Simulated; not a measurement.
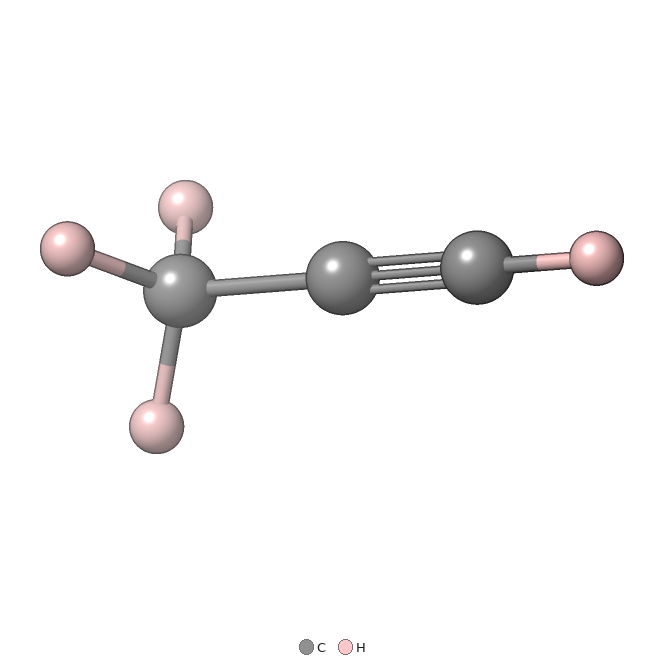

Atoms fade into the background with distance from the viewer. The computed structure is the end point of a PBE0-D4/def2-TZVP optimisation.

**Which symmetry elements does this geometry have?**

It has 1 C3 axis and 3 mirror planes, so the point group is C3v. The group has 6 operations. The geometry is achiral, and symmetry allows a dipole moment.

Time and hardware: a run of the PBE0-D4/def2-TZVP relaxation behind this took 4.9 s of wall time on 4 threads of Arm Neoverse V1. Shared host; development build.
